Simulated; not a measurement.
Molecular dynamics of CH₇BS (part 1 of 5)

The run: molecular dynamics of CH₇BS. Method and program: RKS B3LYP/def2-mTZVP.

It belongs to a series of runs on one base structure; here: dynamics from the highest image of the converged band. Figures and captions count atoms from 1; the log counts them from 0 in places.

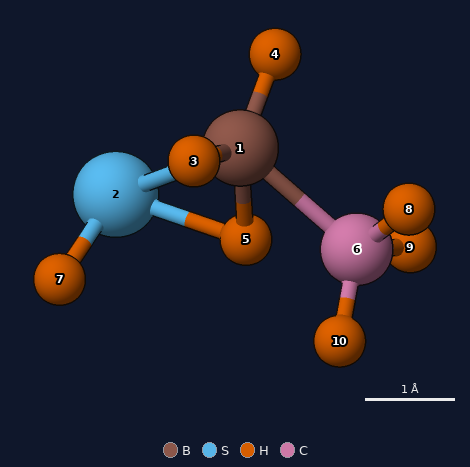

Fig. 1: The structure as given in the input (ball-and-stick view, seen at a tilt; atoms are numbered from 1 in the order of the input).

Input
```yaml
crystal:
  periodic: [false, false, false]
  atoms:
    - { symbol: B, position_ang: [-0.425396, -0.405734, -0.580051] }
    - { symbol: S, position_ang: [-0.906558, 1.605656, -0.924074] }
    - { symbol: H, position_ang: [0.299526, -0.746732, -1.453862] }
    - { symbol: H, position_ang: [-1.484928, -0.9102, -0.405433] }
    - { symbol: H, position_ang: [-0.129946, 0.689849, 0.204417] }
    - { symbol: C, position_ang: [0.448906, -0.450998, 0.930135] }
    - { symbol: H, position_ang: [0.270956, 1.960636, -1.489554] }
    - { symbol: H, position_ang: [0.571018, -1.536301, 0.919274] }
    - { symbol: H, position_ang: [-0.089887, -0.194896, 1.842646] }
    - { symbol: H, position_ang: [1.446409, -0.011381, 0.956503] }
basis:
  gaussian: { orbitals: def2-mTZVP }
hamiltonian:
  xc: b3lyp
md:
  timestep: 0.5
  n_steps: 200
  ensemble: nve
  temperature: 100.0
  initial_velocities: maxwell_boltzmann
  seed: 11115
```

Command:
```bash
dft run input.yaml --threads 2 --pin off --max-ram 3072MiB --backend cpu --events-out ev --progress --plain --runs-dir out
```

The program's output
```
Engine: dft, aarch64-unknown-linux-gnu
Functional definition: B3LYP
  parameter a0 = 0.2
  parameter ax = 0.72
  parameter ac = 0.81
  exchange = (1 - a0 - ax)*slater_x + ax*b88_x + a0*exact_x
  correlation = (1 - ac)*vwn_rpa_c + ac*lyp_c
848 factors; integrals over basis functions are off by at most 5.4e-4 eV
mean field evaluation 1: about -12655.3621 eV, gradient 5.4e1 eV
mean field evaluation 2: about -12647.8140 eV, gradient 7.1e1 eV
mean field evaluation 4: about -12662.6233 eV, gradient 4.1e0 eV
mean field evaluation 8: about -12662.7138 eV, gradient 8.8e-2 eV
mean field evaluation 16: about -12662.7138 eV, gradient 5.6e-5 eV
mean field -12662.71378751 eV, -465.3461485954 hartree, gradient 5.6e-5 eV, S^2 0.000000; 0 other end points of the search recorded, 0 dependent functions left out
the calculation of the forces begins
reference -12662.71404321 eV, -465.3461579922 hartree; 17, 17 occupied and 64, 64 virtual orbitals, 848 factors
md step     0: t =     0.00 fs  T =   100.0 K  F+E_penalty+E_count = -12662.71378751 eV  E_kin = 0.103408 eV  conserved = -12662.61037951 eV  (25 SCF iters)
these checks for a lower state are left out or cut short: starts, cluster_reference, orbital_swaps, neighbouring_geometries, increment
848 factors; integrals over basis functions are off by at most 5.4e-4 eV
mean field -12662.71176469 eV, -465.3460742581 hartree, gradient 1.1e-5 eV, S^2 0.000000; 0 other end points of the search recorded, 0 dependent functions left out
the calculation of the forces begins
reference -12662.71202026 eV, -465.3460836501 hartree; 17, 17 occupied and 64, 64 virtual orbitals, 848 factors
md step     1: t =     0.50 fs  T =    98.1 K  F+E_penalty+E_count = -12662.71176469 eV  E_kin = 0.101410 eV  conserved = -12662.61035434 eV  (24 SCF iters)
[... from here on the SCF iterations and repeated set-up lines of each step are left out, up to the last step ...]
md step     2: t =     1.00 fs  T =    92.3 K  F+E_penalty+E_count = -12662.70568089 eV  E_kin = 0.095417 eV  conserved = -12662.61026359 eV  (23 SCF iters)
md step     3: t =     1.50 fs  T =    84.0 K  F+E_penalty+E_count = -12662.69699809 eV  E_kin = 0.086870 eV  conserved = -12662.61012815 eV  (23 SCF iters)
md step     4: t =     2.00 fs  T =    75.3 K  F+E_penalty+E_count = -12662.68786218 eV  E_kin = 0.077876 eV  conserved = -12662.60998597 eV  (23 SCF iters)
md step     5: t =     2.50 fs  T =    68.3 K  F+E_penalty+E_count = -12662.68050860 eV  E_kin = 0.070628 eV  conserved = -12662.60988061 eV  (24 SCF iters)
md step     6: t =     3.00 fs  T =    64.5 K  F+E_penalty+E_count = -12662.67658994 eV  E_kin = 0.066745 eV  conserved = -12662.60984488 eV  (24 SCF iters)
md step     7: t =     3.50 fs  T =    64.6 K  F+E_penalty+E_count = -12662.67667315 eV  E_kin = 0.066786 eV  conserved = -12662.60988708 eV  (24 SCF iters)
md step     8: t =     4.00 fs  T =    67.8 K  F+E_penalty+E_count = -12662.68010975 eV  E_kin = 0.070122 eV  conserved = -12662.60998812 eV  (24 SCF iters)
md step     9: t =     4.50 fs  T =    72.7 K  F+E_penalty+E_count = -12662.68532796 eV  E_kin = 0.075218 eV  conserved = -12662.61010989 eV  (24 SCF iters)
md step    10: t =     5.00 fs  T =    77.6 K  F+E_penalty+E_count = -12662.69041804 eV  E_kin = 0.080207 eV  conserved = -12662.61021112 eV  (24 SCF iters)
md step    11: t =     5.50 fs  T =    80.8 K  F+E_penalty+E_count = -12662.69377206 eV  E_kin = 0.083510 eV  conserved = -12662.61026208 eV  (24 SCF iters)
md step    12: t =     6.00 fs  T =    81.5 K  F+E_penalty+E_count = -12662.69455307 eV  E_kin = 0.084301 eV  conserved = -12662.61025225 eV  (23 SCF iters)
md step    13: t =     6.50 fs  T =    80.0 K  F+E_penalty+E_count = -12662.69287238 eV  E_kin = 0.082683 eV  conserved = -12662.61018955 eV  (30 SCF iters)
md step    14: t =     7.00 fs  T =    77.0 K  F+E_penalty+E_count = -12662.68967932 eV  E_kin = 0.079585 eV  conserved = -12662.61009422 eV  (23 SCF iters)
md step    15: t =     7.50 fs  T =    73.9 K  F+E_penalty+E_count = -12662.68645330 eV  E_kin = 0.076462 eV  conserved = -12662.60999097 eV  (24 SCF iters)
md step    16: t =     8.00 fs  T =    72.4 K  F+E_penalty+E_count = -12662.68481748 eV  E_kin = 0.074915 eV  conserved = -12662.60990254 eV  (24 SCF iters)
md step    17: t =     8.50 fs  T =    73.8 K  F+E_penalty+E_count = -12662.68617774 eV  E_kin = 0.076332 eV  conserved = -12662.60984551 eV  (24 SCF iters)
md step    18: t =     9.00 fs  T =    78.9 K  F+E_penalty+E_count = -12662.69145628 eV  E_kin = 0.081628 eV  conserved = -12662.60982825 eV  (24 SCF iters)
md step    19: t =     9.50 fs  T =    88.1 K  F+E_penalty+E_count = -12662.70095416 eV  E_kin = 0.091103 eV  conserved = -12662.60985080 eV  (29 SCF iters)
md step    20: t =    10.00 fs  T =   101.0 K  F+E_penalty+E_count = -12662.71434769 eV  E_kin = 0.104442 eV  conserved = -12662.60990587 eV  (27 SCF iters)
md step    21: t =    10.50 fs  T =   116.8 K  F+E_penalty+E_count = -12662.73080376 eV  E_kin = 0.120823 eV  conserved = -12662.60998072 eV  (29 SCF iters)
md step    22: t =    11.00 fs  T =   134.5 K  F+E_penalty+E_count = -12662.74918334 eV  E_kin = 0.139124 eV  conserved = -12662.61005966 eV  (29 SCF iters)
md step    23: t =    11.50 fs  T =   153.0 K  F+E_penalty+E_count = -12662.76829231 eV  E_kin = 0.158165 eV  conserved = -12662.61012693 eV  (29 SCF iters)
md step    24: t =    12.00 fs  T =   171.1 K  F+E_penalty+E_count = -12662.78713337 eV  E_kin = 0.176964 eV  conserved = -12662.61016921 eV  (29 SCF iters)
md step    25: t =    12.50 fs  T =   188.5 K  F+E_penalty+E_count = -12662.80511691 eV  E_kin = 0.194939 eV  conserved = -12662.61017746 eV  (29 SCF iters)
md step    26: t =    13.00 fs  T =   205.1 K  F+E_penalty+E_count = -12662.82219884 eV  E_kin = 0.212050 eV  conserved = -12662.61014857 eV  (29 SCF iters)
md step    27: t =    13.50 fs  T =   221.3 K  F+E_penalty+E_count = -12662.83892331 eV  E_kin = 0.228837 eV  conserved = -12662.61008606 eV  (29 SCF iters)
md step    28: t =    14.00 fs  T =   238.2 K  F+E_penalty+E_count = -12662.85635705 eV  E_kin = 0.246356 eV  conserved = -12662.61000102 eV  (29 SCF iters)
md step    29: t =    14.50 fs  T =   257.2 K  F+E_penalty+E_count = -12662.87590513 eV  E_kin = 0.265994 eV  conserved = -12662.60991161 eV  (29 SCF iters)
md step    30: t =    15.00 fs  T =   279.6 K  F+E_penalty+E_count = -12662.89901790 eV  E_kin = 0.289177 eV  conserved = -12662.60984089 eV  (29 SCF iters)
md step    31: t =    15.50 fs  T =   306.6 K  F+E_penalty+E_count = -12662.92683396 eV  E_kin = 0.317024 eV  conserved = -12662.60981033 eV  (29 SCF iters)
md step    32: t =    16.00 fs  T =   338.5 K  F+E_penalty+E_count = -12662.95985591 eV  E_kin = 0.350024 eV  conserved = -12662.60983208 eV  (29 SCF iters)
md step    33: t =    16.50 fs  T =   375.1 K  F+E_penalty+E_count = -12662.99777337 eV  E_kin = 0.387870 eV  conserved = -12662.60990368 eV  (29 SCF iters)
md step    34: t =    17.00 fs  T =   415.3 K  F+E_penalty+E_count = -12663.03951015 eV  E_kin = 0.429501 eV  conserved = -12662.61000889 eV  (29 SCF iters)
md step    35: t =    17.50 fs  T =   457.8 K  F+E_penalty+E_count = -12663.08348305 eV  E_kin = 0.473359 eV  conserved = -12662.61012389 eV  (29 SCF iters)
md step    36: t =    18.00 fs  T =   500.7 K  F+E_penalty+E_count = -12663.12797558 eV  E_kin = 0.517749 eV  conserved = -12662.61022631 eV  (28 SCF iters)
md step    37: t =    18.50 fs  T =   542.7 K  F+E_penalty+E_count = -12663.17149310 eV  E_kin = 0.561191 eV  conserved = -12662.61030167 eV  (29 SCF iters)
md step    38: t =    19.00 fs  T =   582.8 K  F+E_penalty+E_count = -12663.21299662 eV  E_kin = 0.602651 eV  conserved = -12662.61034583 eV  (29 SCF iters)
md step    39: t =    19.50 fs  T =   620.5 K  F+E_penalty+E_count = -12663.25197570 eV  E_kin = 0.641613 eV  conserved = -12662.61036317 eV  (26 SCF iters)
md step    40: t =    20.00 fs  T =   655.7 K  F+E_penalty+E_count = -12663.28838446 eV  E_kin = 0.678022 eV  conserved = -12662.61036264 eV  (29 SCF iters)
md step    41: t =    20.50 fs  T =   688.7 K  F+E_penalty+E_count = -12663.32249884 eV  E_kin = 0.712145 eV  conserved = -12662.61035407 eV  (29 SCF iters)
md step    42: t =    21.00 fs  T =   719.9 K  F+E_penalty+E_count = -12663.35475419 eV  E_kin = 0.744409 eV  conserved = -12662.61034535 eV  (29 SCF iters)
md step    43: t =    21.50 fs  T =   749.7 K  F+E_penalty+E_count = -12663.38560651 eV  E_kin = 0.775265 eV  conserved = -12662.61034149 eV  (29 SCF iters)
md step    44: t =    22.00 fs  T =   778.6 K  F+E_penalty+E_count = -12663.41543495 eV  E_kin = 0.805090 eV  conserved = -12662.61034538 eV  (28 SCF iters)
md step    45: t =    22.50 fs  T =   806.6 K  F+E_penalty+E_count = -12663.44447859 eV  E_kin = 0.834120 eV  conserved = -12662.61035859 eV  (28 SCF iters)
md step    46: t =    23.00 fs  T =   834.0 K  F+E_penalty+E_count = -12663.47278936 eV  E_kin = 0.862405 eV  conserved = -12662.61038423 eV  (28 SCF iters)
md step    47: t =    23.50 fs  T =   860.4 K  F+E_penalty+E_count = -12663.50017583 eV  E_kin = 0.889750 eV  conserved = -12662.61042581 eV  (27 SCF iters)
md step    48: t =    24.00 fs  T =   885.5 K  F+E_penalty+E_count = -12663.52614772 eV  E_kin = 0.915663 eV  conserved = -12662.61048451 eV  (27 SCF iters)
md step    49: t =    24.50 fs  T =   908.4 K  F+E_penalty+E_count = -12663.54990362 eV  E_kin = 0.939349 eV  conserved = -12662.61055485 eV  (28 SCF iters)
md step    50: t =    25.00 fs  T =   928.2 K  F+E_penalty+E_count = -12663.57042319 eV  E_kin = 0.959800 eV  conserved = -12662.61062272 eV  (28 SCF iters)
md step    51: t =    25.50 fs  T =   943.9 K  F+E_penalty+E_count = -12663.58668765 eV  E_kin = 0.976019 eV  conserved = -12662.61066900 eV  (28 SCF iters)
md step    52: t =    26.00 fs  T =   954.8 K  F+E_penalty+E_count = -12663.59797971 eV  E_kin = 0.987304 eV  conserved = -12662.61067584 eV  (27 SCF iters)
md step    53: t =    26.50 fs  T =   960.8 K  F+E_penalty+E_count = -12663.60416689 eV  E_kin = 0.993534 eV  conserved = -12662.61063272 eV  (27 SCF iters)
md step    54: t =    27.00 fs  T =   962.5 K  F+E_penalty+E_count = -12663.60586627 eV  E_kin = 0.995325 eV  conserved = -12662.61054174 eV  (27 SCF iters)
md step    55: t =    27.50 fs  T =   961.2 K  F+E_penalty+E_count = -12663.60439949 eV  E_kin = 0.993976 eV  conserved = -12662.61042309 eV  (26 SCF iters)
md step    56: t =    28.00 fs  T =   958.5 K  F+E_penalty+E_count = -12663.60148255 eV  E_kin = 0.991172 eV  conserved = -12662.61031025 eV  (27 SCF iters)
md step    57: t =    28.50 fs  T =   955.9 K  F+E_penalty+E_count = -12663.59872926 eV  E_kin = 0.988494 eV  conserved = -12662.61023492 eV  (26 SCF iters)
md step    58: t =    29.00 fs  T =   954.4 K  F+E_penalty+E_count = -12663.59717068 eV  E_kin = 0.986955 eV  conserved = -12662.61021540 eV  (26 SCF iters)
md step    59: t =    29.50 fs  T =   954.2 K  F+E_penalty+E_count = -12663.59697054 eV  E_kin = 0.986718 eV  conserved = -12662.61025255 eV  (28 SCF iters)
md step    60: t =    30.00 fs  T =   954.6 K  F+E_penalty+E_count = -12663.59741437 eV  E_kin = 0.987084 eV  conserved = -12662.61033066 eV  (28 SCF iters)
md step    61: t =    30.50 fs  T =   954.2 K  F+E_penalty+E_count = -12663.59715724 eV  E_kin = 0.986734 eV  conserved = -12662.61042285 eV  (28 SCF iters)
md step    62: t =    31.00 fs  T =   951.7 K  F+E_penalty+E_count = -12663.59464245 eV  E_kin = 0.984142 eV  conserved = -12662.61050043 eV  (28 SCF iters)
md step    63: t =    31.50 fs  T =   945.8 K  F+E_penalty+E_count = -12663.58854473 eV  E_kin = 0.978002 eV  conserved = -12662.61054299 eV  (28 SCF iters)
md step    64: t =    32.00 fs  T =   935.7 K  F+E_penalty+E_count = -12663.57809811 eV  E_kin = 0.967557 eV  conserved = -12662.61054064 eV  (28 SCF iters)
md step    65: t =    32.50 fs  T =   921.4 K  F+E_penalty+E_count = -12663.56326145 eV  E_kin = 0.952769 eV  conserved = -12662.61049294 eV  (28 SCF iters)
md step    66: t =    33.00 fs  T =   903.5 K  F+E_penalty+E_count = -12663.54473114 eV  E_kin = 0.934324 eV  conserved = -12662.61040689 eV  (28 SCF iters)
md step    67: t =    33.50 fs  T =   883.4 K  F+E_penalty+E_count = -12663.52382297 eV  E_kin = 0.913526 eV  conserved = -12662.61029668 eV  (28 SCF iters)
md step    68: t =    34.00 fs  T =   862.7 K  F+E_penalty+E_count = -12663.50224182 eV  E_kin = 0.892061 eV  conserved = -12662.61018120 eV  (28 SCF iters)
md step    69: t =    34.50 fs  T =   843.0 K  F+E_penalty+E_count = -12663.48177352 eV  E_kin = 0.871692 eV  conserved = -12662.61008141 eV  (28 SCF iters)
md step    70: t =    35.00 fs  T =   825.8 K  F+E_penalty+E_count = -12663.46394618 eV  E_kin = 0.853930 eV  conserved = -12662.61001597 eV  (28 SCF iters)
md step    71: t =    35.50 fs  T =   812.1 K  F+E_penalty+E_count = -12663.44973038 eV  E_kin = 0.839734 eV  conserved = -12662.60999663 eV  (28 SCF iters)
md step    72: t =    36.00 fs  T =   802.0 K  F+E_penalty+E_count = -12663.43935400 eV  E_kin = 0.829330 eV  conserved = -12662.61002420 eV  (28 SCF iters)
md step    73: t =    36.50 fs  T =   795.1 K  F+E_penalty+E_count = -12663.43229049 eV  E_kin = 0.822203 eV  conserved = -12662.61008776 eV  (28 SCF iters)
md step    74: t =    37.00 fs  T =   790.3 K  F+E_penalty+E_count = -12663.42743078 eV  E_kin = 0.817263 eV  conserved = -12662.61016806 eV  (28 SCF iters)
md step    75: t =    37.50 fs  T =   786.3 K  F+E_penalty+E_count = -12663.42338884 eV  E_kin = 0.813146 eV  conserved = -12662.61024263 eV  (28 SCF iters)
md step    76: t =    38.00 fs  T =   781.9 K  F+E_penalty+E_count = -12663.41885850 eV  E_kin = 0.808567 eV  conserved = -12662.61029136 eV  (28 SCF iters)
md step    77: t =    38.50 fs  T =   776.2 K  F+E_penalty+E_count = -12663.41293496 eV  E_kin = 0.802634 eV  conserved = -12662.61030056 eV  (25 SCF iters)
md step    78: t =    39.00 fs  T =   768.9 K  F+E_penalty+E_count = -12663.40533222 eV  E_kin = 0.795066 eV  conserved = -12662.61026581 eV  (27 SCF iters)
md step    79: t =    39.50 fs  T =   760.3 K  F+E_penalty+E_count = -12663.39644977 eV  E_kin = 0.786256 eV  conserved = -12662.61019380 eV  (27 SCF iters)
md step    80: t =    40.00 fs  T =   751.6 K  F+E_penalty+E_count = -12663.38726572 eV  E_kin = 0.777164 eV  conserved = -12662.61010186 eV  (27 SCF iters)
md step    81: t =    40.50 fs  T =   743.7 K  F+E_penalty+E_count = -12663.37906616 eV  E_kin = 0.769051 eV  conserved = -12662.61001474 eV  (27 SCF iters)
md step    82: t =    41.00 fs  T =   738.0 K  F+E_penalty+E_count = -12663.37306141 eV  E_kin = 0.763103 eV  conserved = -12662.60995876 eV  (29 SCF iters)
md step    83: t =    41.50 fs  T =   735.0 K  F+E_penalty+E_count = -12663.36998618 eV  E_kin = 0.760033 eV  conserved = -12662.60995317 eV  (29 SCF iters)
md step    84: t =    42.00 fs  T =   734.8 K  F+E_penalty+E_count = -12663.36981414 eV  E_kin = 0.759812 eV  conserved = -12662.61000238 eV  (29 SCF iters)
md step    85: t =    42.50 fs  T =   736.5 K  F+E_penalty+E_count = -12663.37170085 eV  E_kin = 0.761608 eV  conserved = -12662.61009328 eV  (29 SCF iters)
md step    86: t =    43.00 fs  T =   738.8 K  F+E_penalty+E_count = -12663.37419427 eV  E_kin = 0.763995 eV  conserved = -12662.61019903 eV  (29 SCF iters)
md step    87: t =    43.50 fs  T =   740.1 K  F+E_penalty+E_count = -12663.37565146 eV  E_kin = 0.765363 eV  conserved = -12662.61028850 eV  (29 SCF iters)
md step    88: t =    44.00 fs  T =   739.2 K  F+E_penalty+E_count = -12663.37471817 eV  E_kin = 0.764381 eV  conserved = -12662.61033691 eV  (28 SCF iters)
md step    89: t =    44.50 fs  T =   735.3 K  F+E_penalty+E_count = -12663.37070882 eV  E_kin = 0.760375 eV  conserved = -12662.61033351 eV  (28 SCF iters)
md step    90: t =    45.00 fs  T =   728.7 K  F+E_penalty+E_count = -12663.36377070 eV  E_kin = 0.753487 eV  conserved = -12662.61028330 eV  (28 SCF iters)
md step    91: t =    45.50 fs  T =   720.1 K  F+E_penalty+E_count = -12663.35480295 eV  E_kin = 0.744599 eV  conserved = -12662.61020352 eV  (28 SCF iters)
md step    92: t =    46.00 fs  T =   710.8 K  F+E_penalty+E_count = -12663.34518457 eV  E_kin = 0.735068 eV  conserved = -12662.61011665 eV  (28 SCF iters)
md step    93: t =    46.50 fs  T =   702.4 K  F+E_penalty+E_count = -12663.33641955 eV  E_kin = 0.726377 eV  conserved = -12662.61004267 eV  (28 SCF iters)
md step    94: t =    47.00 fs  T =   696.1 K  F+E_penalty+E_count = -12663.32981600 eV  E_kin = 0.719822 eV  conserved = -12662.60999412 eV  (28 SCF iters)
md step    95: t =    47.50 fs  T =   692.7 K  F+E_penalty+E_count = -12663.32627874 eV  E_kin = 0.716304 eV  conserved = -12662.60997484 eV  (25 SCF iters)
md step    96: t =    48.00 fs  T =   692.6 K  F+E_penalty+E_count = -12663.32623697 eV  E_kin = 0.716255 eV  conserved = -12662.60998231 eV  (28 SCF iters)
md step    97: t =    48.50 fs  T =   695.9 K  F+E_penalty+E_count = -12663.32967698 eV  E_kin = 0.719666 eV  conserved = -12662.61001065 eV  (28 SCF iters)
md step    98: t =    49.00 fs  T =   702.2 K  F+E_penalty+E_count = -12663.33623096 eV  E_kin = 0.726178 eV  conserved = -12662.61005343 eV  (28 SCF iters)
md step    99: t =    49.50 fs  T =   710.9 K  F+E_penalty+E_count = -12663.34527910 eV  E_kin = 0.735174 eV  conserved = -12662.61010485 eV  (28 SCF iters)
md step   100: t =    50.00 fs  T =   721.3 K  F+E_penalty+E_count = -12663.35604637 eV  E_kin = 0.745887 eV  conserved = -12662.61015932 eV  (28 SCF iters)
md step   101: t =    50.50 fs  T =   732.5 K  F+E_penalty+E_count = -12663.36769759 eV  E_kin = 0.757487 eV  conserved = -12662.61021035 eV  (28 SCF iters)
md step   102: t =    51.00 fs  T =   743.8 K  F+E_penalty+E_count = -12663.37944364 eV  E_kin = 0.769193 eV  conserved = -12662.61025045 eV  (28 SCF iters)
md step   103: t =    51.50 fs  T =   754.7 K  F+E_penalty+E_count = -12663.39066027 eV  E_kin = 0.780388 eV  conserved = -12662.61027203 eV  (28 SCF iters)
md step   104: t =    52.00 fs  T =   764.7 K  F+E_penalty+E_count = -12663.40100276 eV  E_kin = 0.790733 eV  conserved = -12662.61026997 eV  (28 SCF iters)
md step   105: t =    52.50 fs  T =   773.9 K  F+E_penalty+E_count = -12663.41048039 eV  E_kin = 0.800236 eV  conserved = -12662.61024426 eV  (28 SCF iters)
md step   106: t =    53.00 fs  T =   782.6 K  F+E_penalty+E_count = -12663.41945004 eV  E_kin = 0.809248 eV  conserved = -12662.61020215 eV  (28 SCF iters)
md step   107: t =    53.50 fs  T =   791.4 K  F+E_penalty+E_count = -12663.42849934 eV  E_kin = 0.818341 eV  conserved = -12662.61015794 eV  (28 SCF iters)
md step   108: t =    54.00 fs  T =   800.8 K  F+E_penalty+E_count = -12663.43822606 eV  E_kin = 0.828097 eV  conserved = -12662.61012929 eV  (28 SCF iters)
md step   109: t =    54.50 fs  T =   811.2 K  F+E_penalty+E_count = -12663.44897284 eV  E_kin = 0.838842 eV  conserved = -12662.61013041 eV  (28 SCF iters)
md step   110: t =    55.00 fs  T =   822.4 K  F+E_penalty+E_count = -12663.46061925 eV  E_kin = 0.850454 eV  conserved = -12662.61016563 eV  (28 SCF iters)
md step   111: t =    55.50 fs  T =   833.9 K  F+E_penalty+E_count = -12663.47252669 eV  E_kin = 0.862300 eV  conserved = -12662.61022700 eV  (28 SCF iters)
md step   112: t =    56.00 fs  T =   844.6 K  F+E_penalty+E_count = -12663.48366846 eV  E_kin = 0.873371 eV  conserved = -12662.61029789 eV  (28 SCF iters)
```

The B3LYP/def2-mTZVP dynamics run behind this (10 atoms in its input) took 5.5 min (wall time) on 2 threads of Arm Neoverse V1, with a peak memory of 0.14 GiB. The host was shared, and the program was a development build.
